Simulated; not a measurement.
## Run report: CH7B, molecular dynamics (part 1 of 4)

The run: molecular dynamics of CH7B. Method and program: RKS B3LYP/def2-SVP.

It belongs to a series of runs on one base structure; here: dynamics from the highest image of the converged band. Figures and captions count atoms from 1; the log counts them from 0 in places.

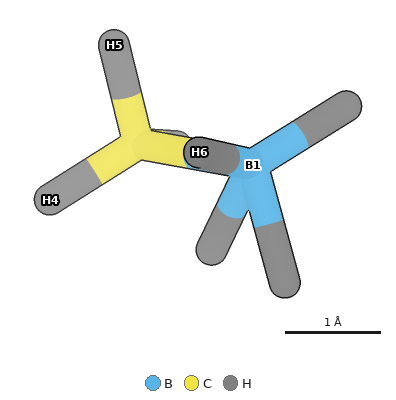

*The input geometry (stick view, seen at a tilt; atoms are numbered from 1 in the order of the input).*

Input:
```yaml
crystal:
  periodic: [false, false, false]
  atoms:
    - { symbol: B, position_ang: [-0.045233, -0.311002, 0.173053] }
    - { symbol: C, position_ang: [-0.013106, -0.016577, 1.930417] }
    - { symbol: H, position_ang: [-0.975023, -0.147196, 2.446643] }
    - { symbol: H, position_ang: [0.789534, -0.481217, 2.52438] }
    - { symbol: H, position_ang: [0.204152, 1.05731, 1.87063] }
    - { symbol: H, position_ang: [1.046398, -0.057967, -0.265957] }
    - { symbol: H, position_ang: [-1.069221, 0.158293, -0.249094] }
    - { symbol: H, position_ang: [-0.174086, -1.586, 0.041734] }
    - { symbol: H, position_ang: [-0.113715, -1.187642, 1.081091] }
basis:
  gaussian: { orbitals: def2-SVP }
hamiltonian:
  xc: b3lyp
md:
  timestep: 0.5
  n_steps: 200
  ensemble: nve
  temperature: 100.0
  initial_velocities: maxwell_boltzmann
  seed: 5568
```

Launched with:
```bash
dft run input.yaml --threads 1 --pin off --max-ram 2048MiB --backend cpu --events-out ev --progress --plain --runs-dir out
```

The program's output:
```
Engine: dft, aarch64-unknown-linux-gnu
Functional definition: B3LYP
  parameter a0 = 0.2
  parameter ax = 0.72
  parameter ac = 0.81
  exchange = (1 - a0 - ax)*slater_x + ax*b88_x + a0*exact_x
  correlation = (1 - ac)*vwn_rpa_c + ac*lyp_c
712 factors; integrals over basis functions are off by at most 4.6e-4 eV
mean field evaluation 1: about -1819.8985 eV, gradient 4.0e1 eV
mean field evaluation 2: about -1818.0312 eV, gradient 4.8e1 eV
mean field evaluation 4: about -1824.4531 eV, gradient 1.3e0 eV
mean field evaluation 8: about -1824.4575 eV, gradient 5.7e-3 eV
mean field -1824.45750263 eV, -67.0475765598 hartree, gradient 1.4e-5 eV, S^2 0.000000; 0 other end points of the search recorded, 0 dependent functions left out
the calculation of the forces begins
reference -1824.45771599 eV, -67.0475844009 hartree; 9, 9 occupied and 54, 54 virtual orbitals, 712 factors
md step     0: t =     0.00 fs  T =   100.0 K  F+E_penalty+E_count = -1824.45750263 eV  E_kin = 0.090482 eV  conserved = -1824.36702063 eV  (21 SCF iters)
these checks for a lower state are left out or cut short: starts, cluster_reference, orbital_swaps, neighbouring_geometries, increment
712 factors; integrals over basis functions are off by at most 4.6e-4 eV
mean field evaluation 16: about -1824.4540 eV, gradient 2.4e-2 eV
mean field -1824.45398438 eV, -67.0474472668 hartree, gradient 1.8e-5 eV, S^2 0.000000; 0 other end points of the search recorded, 0 dependent functions left out
the calculation of the forces begins
reference -1824.45419729 eV, -67.0474550911 hartree; 9, 9 occupied and 54, 54 virtual orbitals, 712 factors
md step     1: t =     0.50 fs  T =    96.2 K  F+E_penalty+E_count = -1824.45398438 eV  E_kin = 0.087003 eV  conserved = -1824.36698169 eV  (22 SCF iters)
[... from here on the SCF iterations and repeated set-up lines of each step are left out, up to the last step ...]
md step     2: t =     1.00 fs  T =    86.4 K  F+E_penalty+E_count = -1824.44496928 eV  E_kin = 0.078145 eV  conserved = -1824.36682462 eV  (22 SCF iters)
md step     3: t =     1.50 fs  T =    73.4 K  F+E_penalty+E_count = -1824.43300245 eV  E_kin = 0.066410 eV  conserved = -1824.36659295 eV  (22 SCF iters)
md step     4: t =     2.00 fs  T =    61.2 K  F+E_penalty+E_count = -1824.42174891 eV  E_kin = 0.055381 eV  conserved = -1824.36636840 eV  (22 SCF iters)
md step     5: t =     2.50 fs  T =    53.6 K  F+E_penalty+E_count = -1824.41472501 eV  E_kin = 0.048488 eV  conserved = -1824.36623739 eV  (22 SCF iters)
md step     6: t =     3.00 fs  T =    52.8 K  F+E_penalty+E_count = -1824.41397949 eV  E_kin = 0.047733 eV  conserved = -1824.36624689 eV  (22 SCF iters)
md step     7: t =     3.50 fs  T =    58.6 K  F+E_penalty+E_count = -1824.41938017 eV  E_kin = 0.053001 eV  conserved = -1824.36637958 eV  (22 SCF iters)
md step     8: t =     4.00 fs  T =    68.9 K  F+E_penalty+E_count = -1824.42887111 eV  E_kin = 0.062304 eV  conserved = -1824.36656700 eV  (22 SCF iters)
md step     9: t =     4.50 fs  T =    80.4 K  F+E_penalty+E_count = -1824.43950954 eV  E_kin = 0.072781 eV  conserved = -1824.36672892 eV  (22 SCF iters)
md step    10: t =     5.00 fs  T =    90.5 K  F+E_penalty+E_count = -1824.44870201 eV  E_kin = 0.081892 eV  conserved = -1824.36680999 eV  (22 SCF iters)
md step    11: t =     5.50 fs  T =    97.6 K  F+E_penalty+E_count = -1824.45508455 eV  E_kin = 0.088291 eV  conserved = -1824.36679393 eV  (22 SCF iters)
md step    12: t =     6.00 fs  T =   101.8 K  F+E_penalty+E_count = -1824.45880951 eV  E_kin = 0.092112 eV  conserved = -1824.36669745 eV  (22 SCF iters)
md step    13: t =     6.50 fs  T =   104.7 K  F+E_penalty+E_count = -1824.46131138 eV  E_kin = 0.094756 eV  conserved = -1824.36655554 eV  (22 SCF iters)
md step    14: t =     7.00 fs  T =   108.7 K  F+E_penalty+E_count = -1824.46476866 eV  E_kin = 0.098361 eV  conserved = -1824.36640810 eV  (22 SCF iters)
md step    15: t =     7.50 fs  T =   116.2 K  F+E_penalty+E_count = -1824.47147312 eV  E_kin = 0.105182 eV  conserved = -1824.36629105 eV  (22 SCF iters)
md step    16: t =     8.00 fs  T =   129.3 K  F+E_penalty+E_count = -1824.48325522 eV  E_kin = 0.117024 eV  conserved = -1824.36623128 eV  (22 SCF iters)
md step    17: t =     8.50 fs  T =   149.0 K  F+E_penalty+E_count = -1824.50105547 eV  E_kin = 0.134812 eV  conserved = -1824.36624388 eV  (21 SCF iters)
md step    18: t =     9.00 fs  T =   175.0 K  F+E_penalty+E_count = -1824.52469261 eV  E_kin = 0.158362 eV  conserved = -1824.36633076 eV  (22 SCF iters)
md step    19: t =     9.50 fs  T =   206.0 K  F+E_penalty+E_count = -1824.55285375 eV  E_kin = 0.186374 eV  conserved = -1824.36647982 eV  (22 SCF iters)
md step    20: t =    10.00 fs  T =   239.4 K  F+E_penalty+E_count = -1824.58331506 eV  E_kin = 0.216650 eV  conserved = -1824.36666553 eV  (22 SCF iters)
md step    21: t =    10.50 fs  T =   272.5 K  F+E_penalty+E_count = -1824.61338192 eV  E_kin = 0.246532 eV  conserved = -1824.36685012 eV  (22 SCF iters)
md step    22: t =    11.00 fs  T =   302.3 K  F+E_penalty+E_count = -1824.64051482 eV  E_kin = 0.273528 eV  conserved = -1824.36698731 eV  (22 SCF iters)
md step    23: t =    11.50 fs  T =   327.2 K  F+E_penalty+E_count = -1824.66306393 eV  E_kin = 0.296034 eV  conserved = -1824.36703030 eV  (22 SCF iters)
md step    24: t =    12.00 fs  T =   347.1 K  F+E_penalty+E_count = -1824.68096934 eV  E_kin = 0.314023 eV  conserved = -1824.36694592 eV  (22 SCF iters)
md step    25: t =    12.50 fs  T =   364.1 K  F+E_penalty+E_count = -1824.69619261 eV  E_kin = 0.329456 eV  conserved = -1824.36673665 eV  (22 SCF iters)
md step    26: t =    13.00 fs  T =   382.5 K  F+E_penalty+E_count = -1824.71253772 eV  E_kin = 0.346069 eV  conserved = -1824.36646825 eV  (22 SCF iters)
md step    27: t =    13.50 fs  T =   406.9 K  F+E_penalty+E_count = -1824.73448926 eV  E_kin = 0.368211 eV  conserved = -1824.36627841 eV  (22 SCF iters)
md step    28: t =    14.00 fs  T =   440.7 K  F+E_penalty+E_count = -1824.76504138 eV  E_kin = 0.398720 eV  conserved = -1824.36632171 eV  (22 SCF iters)
md step    29: t =    14.50 fs  T =   482.7 K  F+E_penalty+E_count = -1824.80342865 eV  E_kin = 0.436780 eV  conserved = -1824.36664861 eV  (22 SCF iters)
md step    30: t =    15.00 fs  T =   527.6 K  F+E_penalty+E_count = -1824.84450533 eV  E_kin = 0.477378 eV  conserved = -1824.36712697 eV  (22 SCF iters)
md step    31: t =    15.50 fs  T =   567.3 K  F+E_penalty+E_count = -1824.88081009 eV  E_kin = 0.513293 eV  conserved = -1824.36751748 eV  (22 SCF iters)
md step    32: t =    16.00 fs  T =   595.2 K  F+E_penalty+E_count = -1824.90619004 eV  E_kin = 0.538549 eV  conserved = -1824.36764098 eV  (22 SCF iters)
md step    33: t =    16.50 fs  T =   609.1 K  F+E_penalty+E_count = -1824.91856900 eV  E_kin = 0.551094 eV  conserved = -1824.36747461 eV  (22 SCF iters)
md step    34: t =    17.00 fs  T =   611.5 K  F+E_penalty+E_count = -1824.92039092 eV  E_kin = 0.553266 eV  conserved = -1824.36712466 eV  (22 SCF iters)
md step    35: t =    17.50 fs  T =   608.2 K  F+E_penalty+E_count = -1824.91705068 eV  E_kin = 0.550306 eV  conserved = -1824.36674482 eV  (22 SCF iters)
md step    36: t =    18.00 fs  T =   605.7 K  F+E_penalty+E_count = -1824.91450298 eV  E_kin = 0.548030 eV  conserved = -1824.36647253 eV  (22 SCF iters)
md step    37: t =    18.50 fs  T =   608.6 K  F+E_penalty+E_count = -1824.91706008 eV  E_kin = 0.550660 eV  conserved = -1824.36639960 eV  (22 SCF iters)
md step    38: t =    19.00 fs  T =   618.2 K  F+E_penalty+E_count = -1824.92590555 eV  E_kin = 0.559346 eV  conserved = -1824.36655915 eV  (21 SCF iters)
md step    39: t =    19.50 fs  T =   631.8 K  F+E_penalty+E_count = -1824.93858195 eV  E_kin = 0.571671 eV  conserved = -1824.36691068 eV  (22 SCF iters)
md step    40: t =    20.00 fs  T =   643.6 K  F+E_penalty+E_count = -1824.94969602 eV  E_kin = 0.582373 eV  conserved = -1824.36732299 eV  (22 SCF iters)
md step    41: t =    20.50 fs  T =   647.0 K  F+E_penalty+E_count = -1824.95304903 eV  E_kin = 0.585464 eV  conserved = -1824.36758530 eV  (22 SCF iters)
md step    42: t =    21.00 fs  T =   638.1 K  F+E_penalty+E_count = -1824.94489170 eV  E_kin = 0.577391 eV  conserved = -1824.36750108 eV  (22 SCF iters)
md step    43: t =    21.50 fs  T =   618.6 K  F+E_penalty+E_count = -1824.92676336 eV  E_kin = 0.559694 eV  conserved = -1824.36706918 eV  (22 SCF iters)
md step    44: t =    22.00 fs  T =   595.4 K  F+E_penalty+E_count = -1824.90529353 eV  E_kin = 0.538709 eV  conserved = -1824.36658408 eV  (22 SCF iters)
md step    45: t =    22.50 fs  T =   576.2 K  F+E_penalty+E_count = -1824.88779669 eV  E_kin = 0.521381 eV  conserved = -1824.36641571 eV  (22 SCF iters)
md step    46: t =    23.00 fs  T =   564.0 K  F+E_penalty+E_count = -1824.87696291 eV  E_kin = 0.510340 eV  conserved = -1824.36662323 eV  (21 SCF iters)
md step    47: t =    23.50 fs  T =   556.0 K  F+E_penalty+E_count = -1824.86998411 eV  E_kin = 0.503068 eV  conserved = -1824.36691584 eV  (22 SCF iters)
md step    48: t =    24.00 fs  T =   547.8 K  F+E_penalty+E_count = -1824.86265345 eV  E_kin = 0.495644 eV  conserved = -1824.36700960 eV  (22 SCF iters)
md step    49: t =    24.50 fs  T =   537.9 K  F+E_penalty+E_count = -1824.85356509 eV  E_kin = 0.486695 eV  conserved = -1824.36687019 eV  (22 SCF iters)
md step    50: t =    25.00 fs  T =   528.5 K  F+E_penalty+E_count = -1824.84481846 eV  E_kin = 0.478181 eV  conserved = -1824.36663746 eV  (22 SCF iters)
md step    51: t =    25.50 fs  T =   523.4 K  F+E_penalty+E_count = -1824.84003846 eV  E_kin = 0.473581 eV  conserved = -1824.36645701 eV  (22 SCF iters)
md step    52: t =    26.00 fs  T =   525.7 K  F+E_penalty+E_count = -1824.84210059 eV  E_kin = 0.475692 eV  conserved = -1824.36640853 eV  (22 SCF iters)
md step    53: t =    26.50 fs  T =   536.3 K  F+E_penalty+E_count = -1824.85177483 eV  E_kin = 0.485260 eV  conserved = -1824.36651529 eV  (22 SCF iters)
md step    54: t =    27.00 fs  T =   553.2 K  F+E_penalty+E_count = -1824.86729843 eV  E_kin = 0.500538 eV  conserved = -1824.36676006 eV  (22 SCF iters)
md step    55: t =    27.50 fs  T =   572.1 K  F+E_penalty+E_count = -1824.88470169 eV  E_kin = 0.517631 eV  conserved = -1824.36707097 eV  (22 SCF iters)
md step    56: t =    28.00 fs  T =   587.7 K  F+E_penalty+E_count = -1824.89906294 eV  E_kin = 0.531763 eV  conserved = -1824.36729950 eV  (22 SCF iters)
md step    57: t =    28.50 fs  T =   596.4 K  F+E_penalty+E_count = -1824.90690456 eV  E_kin = 0.539649 eV  conserved = -1824.36725580 eV  (22 SCF iters)
md step    58: t =    29.00 fs  T =   599.2 K  F+E_penalty+E_count = -1824.90902426 eV  E_kin = 0.542163 eV  conserved = -1824.36686146 eV  (22 SCF iters)
md step    59: t =    29.50 fs  T =   602.4 K  F+E_penalty+E_count = -1824.91141164 eV  E_kin = 0.545071 eV  conserved = -1824.36634111 eV  (22 SCF iters)
md step    60: t =    30.00 fs  T =   614.0 K  F+E_penalty+E_count = -1824.92170453 eV  E_kin = 0.555554 eV  conserved = -1824.36615077 eV  (22 SCF iters)
md step    61: t =    30.50 fs  T =   636.6 K  F+E_penalty+E_count = -1824.94256040 eV  E_kin = 0.576025 eV  conserved = -1824.36653499 eV  (22 SCF iters)
md step    62: t =    31.00 fs  T =   664.2 K  F+E_penalty+E_count = -1824.96822808 eV  E_kin = 0.601004 eV  conserved = -1824.36722449 eV  (22 SCF iters)
md step    63: t =    31.50 fs  T =   686.0 K  F+E_penalty+E_count = -1824.98841028 eV  E_kin = 0.620685 eV  conserved = -1824.36772495 eV  (22 SCF iters)
md step    64: t =    32.00 fs  T =   693.8 K  F+E_penalty+E_count = -1824.99549347 eV  E_kin = 0.627719 eV  conserved = -1824.36777429 eV  (22 SCF iters)
md step    65: t =    32.50 fs  T =   686.6 K  F+E_penalty+E_count = -1824.98865571 eV  E_kin = 0.621218 eV  conserved = -1824.36743782 eV  (22 SCF iters)
md step    66: t =    33.00 fs  T =   669.9 K  F+E_penalty+E_count = -1824.97311281 eV  E_kin = 0.606179 eV  conserved = -1824.36693335 eV  (22 SCF iters)
md step    67: t =    33.50 fs  T =   652.4 K  F+E_penalty+E_count = -1824.95681510 eV  E_kin = 0.590337 eV  conserved = -1824.36647804 eV  (22 SCF iters)
md step    68: t =    34.00 fs  T =   641.8 K  F+E_penalty+E_count = -1824.94695644 eV  E_kin = 0.580720 eV  conserved = -1824.36623611 eV  (22 SCF iters)
md step    69: t =    34.50 fs  T =   642.1 K  F+E_penalty+E_count = -1824.94729958 eV  E_kin = 0.581000 eV  conserved = -1824.36630004 eV  (22 SCF iters)
md step    70: t =    35.00 fs  T =   652.2 K  F+E_penalty+E_count = -1824.95674031 eV  E_kin = 0.590086 eV  conserved = -1824.36665416 eV  (22 SCF iters)
md step    71: t =    35.50 fs  T =   665.9 K  F+E_penalty+E_count = -1824.96967945 eV  E_kin = 0.602545 eV  conserved = -1824.36713410 eV  (22 SCF iters)
md step    72: t =    36.00 fs  T =   675.6 K  F+E_penalty+E_count = -1824.97870751 eV  E_kin = 0.611257 eV  conserved = -1824.36745095 eV  (22 SCF iters)
md step    73: t =    36.50 fs  T =   676.0 K  F+E_penalty+E_count = -1824.97904600 eV  E_kin = 0.611694 eV  conserved = -1824.36735166 eV  (22 SCF iters)
md step    74: t =    37.00 fs  T =   669.0 K  F+E_penalty+E_count = -1824.97219689 eV  E_kin = 0.605321 eV  conserved = -1824.36687603 eV  (22 SCF iters)
md step    75: t =    37.50 fs  T =   661.7 K  F+E_penalty+E_count = -1824.96513650 eV  E_kin = 0.598705 eV  conserved = -1824.36643129 eV  (22 SCF iters)
md step    76: t =    38.00 fs  T =   660.8 K  F+E_penalty+E_count = -1824.96431794 eV  E_kin = 0.597890 eV  conserved = -1824.36642773 eV  (23 SCF iters)
md step    77: t =    38.50 fs  T =   666.4 K  F+E_penalty+E_count = -1824.96982516 eV  E_kin = 0.603010 eV  conserved = -1824.36681565 eV  (23 SCF iters)
md step    78: t =    39.00 fs  T =   672.9 K  F+E_penalty+E_count = -1824.97602592 eV  E_kin = 0.608851 eV  conserved = -1824.36717524 eV  (22 SCF iters)
md step    79: t =    39.50 fs  T =   674.5 K  F+E_penalty+E_count = -1824.97754825 eV  E_kin = 0.610346 eV  conserved = -1824.36720244 eV  (22 SCF iters)
md step    80: t =    40.00 fs  T =   670.8 K  F+E_penalty+E_count = -1824.97386538 eV  E_kin = 0.606936 eV  conserved = -1824.36692978 eV  (22 SCF iters)
md step    81: t =    40.50 fs  T =   665.8 K  F+E_penalty+E_count = -1824.96904690 eV  E_kin = 0.602467 eV  conserved = -1824.36657973 eV  (21 SCF iters)
md step    82: t =    41.00 fs  T =   665.5 K  F+E_penalty+E_count = -1824.96849012 eV  E_kin = 0.602127 eV  conserved = -1824.36636267 eV  (20 SCF iters)
md step    83: t =    41.50 fs  T =   673.3 K  F+E_penalty+E_count = -1824.97561193 eV  E_kin = 0.609221 eV  conserved = -1824.36639099 eV  (20 SCF iters)
md step    84: t =    42.00 fs  T =   688.9 K  F+E_penalty+E_count = -1824.98998627 eV  E_kin = 0.623311 eV  conserved = -1824.36667496 eV  (21 SCF iters)
md step    85: t =    42.50 fs  T =   707.3 K  F+E_penalty+E_count = -1825.00714757 eV  E_kin = 0.640016 eV  conserved = -1824.36713204 eV  (22 SCF iters)
md step    86: t =    43.00 fs  T =   721.0 K  F+E_penalty+E_count = -1825.01996057 eV  E_kin = 0.652375 eV  conserved = -1824.36758598 eV  (22 SCF iters)
md step    87: t =    43.50 fs  T =   722.5 K  F+E_penalty+E_count = -1825.02149585 eV  E_kin = 0.653709 eV  conserved = -1824.36778725 eV  (22 SCF iters)
md step    88: t =    44.00 fs  T =   708.9 K  F+E_penalty+E_count = -1825.00892157 eV  E_kin = 0.641398 eV  conserved = -1824.36752399 eV  (22 SCF iters)
md step    89: t =    44.50 fs  T =   684.9 K  F+E_penalty+E_count = -1824.98655051 eV  E_kin = 0.619709 eV  conserved = -1824.36684164 eV  (23 SCF iters)
md step    90: t =    45.00 fs  T =   661.6 K  F+E_penalty+E_count = -1824.96483728 eV  E_kin = 0.598669 eV  conserved = -1824.36616833 eV  (22 SCF iters)
md step    91: t =    45.50 fs  T =   649.7 K  F+E_penalty+E_count = -1824.95387936 eV  E_kin = 0.587852 eV  conserved = -1824.36602715 eV  (20 SCF iters)
md step    92: t =    46.00 fs  T =   651.3 K  F+E_penalty+E_count = -1824.95584418 eV  E_kin = 0.589345 eV  conserved = -1824.36649958 eV  (20 SCF iters)
md step    93: t =    46.50 fs  T =   659.4 K  F+E_penalty+E_count = -1824.96378306 eV  E_kin = 0.596637 eV  conserved = -1824.36714638 eV  (22 SCF iters)
md step    94: t =    47.00 fs  T =   663.6 K  F+E_penalty+E_count = -1824.96792962 eV  E_kin = 0.600437 eV  conserved = -1824.36749240 eV  (22 SCF iters)
md step    95: t =    47.50 fs  T =   658.0 K  F+E_penalty+E_count = -1824.96280271 eV  E_kin = 0.595401 eV  conserved = -1824.36740170 eV  (22 SCF iters)
md step    96: t =    48.00 fs  T =   643.8 K  F+E_penalty+E_count = -1824.94954378 eV  E_kin = 0.582515 eV  conserved = -1824.36702861 eV  (22 SCF iters)
md step    97: t =    48.50 fs  T =   626.8 K  F+E_penalty+E_count = -1824.93378964 eV  E_kin = 0.567181 eV  conserved = -1824.36660868 eV  (22 SCF iters)
md step    98: t =    49.00 fs  T =   614.2 K  F+E_penalty+E_count = -1824.92204946 eV  E_kin = 0.555721 eV  conserved = -1824.36632875 eV  (23 SCF iters)
md step    99: t =    49.50 fs  T =   610.5 K  F+E_penalty+E_count = -1824.91869176 eV  E_kin = 0.552402 eV  conserved = -1824.36629012 eV  (22 SCF iters)
md step   100: t =    50.00 fs  T =   616.5 K  F+E_penalty+E_count = -1824.92428619 eV  E_kin = 0.557785 eV  conserved = -1824.36650114 eV  (22 SCF iters)
md step   101: t =    50.50 fs  T =   628.5 K  F+E_penalty+E_count = -1824.93550286 eV  E_kin = 0.568638 eV  conserved = -1824.36686472 eV  (21 SCF iters)
md step   102: t =    51.00 fs  T =   640.5 K  F+E_penalty+E_count = -1824.94673981 eV  E_kin = 0.579564 eV  conserved = -1824.36717557 eV  (22 SCF iters)
md step   103: t =    51.50 fs  T =   647.8 K  F+E_penalty+E_count = -1824.95337139 eV  E_kin = 0.586178 eV  conserved = -1824.36719377 eV  (22 SCF iters)
md step   104: t =    52.00 fs  T =   650.4 K  F+E_penalty+E_count = -1824.95530948 eV  E_kin = 0.588468 eV  conserved = -1824.36684192 eV  (22 SCF iters)
md step   105: t =    52.50 fs  T =   653.7 K  F+E_penalty+E_count = -1824.95790642 eV  E_kin = 0.591516 eV  conserved = -1824.36639039 eV  (23 SCF iters)
md step   106: t =    53.00 fs  T =   664.7 K  F+E_penalty+E_count = -1824.96778025 eV  E_kin = 0.601476 eV  conserved = -1824.36630413 eV  (23 SCF iters)
md step   107: t =    53.50 fs  T =   684.5 K  F+E_penalty+E_count = -1824.98611136 eV  E_kin = 0.619371 eV  conserved = -1824.36674071 eV  (23 SCF iters)
```

The B3LYP/def2-SVP dynamics run behind this (9 atoms in its input) needed 3.5 min on one thread of Arm Neoverse V2, with a peak memory of 0.1 GiB. The host was shared with other jobs. The program was a development build.
